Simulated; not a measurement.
# Amorphous Si₃N₄ at 2.95 g/cm³: density of states by PBEsol, PBE, r²SCAN and HSE06

Amorphous Si₃N₄ at 2.95 g/cm³. The cell has 84 atoms. It was melted and quenched with a machine-learned potential, then relaxed with PBE. The same atoms were then run with PBEsol, PBE, r²SCAN and HSE06, each at the Γ point alone. Each curve has its zero at its own highest filled level.

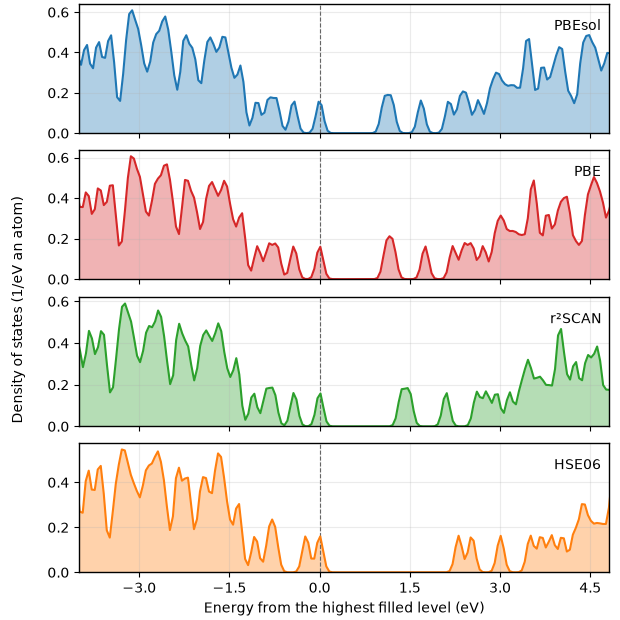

| functional | gap (eV) |
| --- | --- |
| PBEsol | 1.08 |
| PBE | 1.11 |
| r²SCAN | 1.36 |
| HSE06 | 2.31 |

From PBEsol to HSE06 the gap grows by 1.23 eV, from 1.08 to 2.31 eV.

Unless a measurement is named, the values are calculated.

Wall times of the underlying runs (SCF and DOS, Si3N4, 84 atoms, k-mesh 1×1×1), all on 4 threads of Arm Neoverse V2, shared host:

| level | cutoff | wall time |
| --- | --- | --- |
| PBE | 420 eV | 11 s |
| HSE06 | 420 eV | 2.2 min |
| r2SCAN | 500 eV | 25 s |
| PBEsol | 420 eV | 11 s |
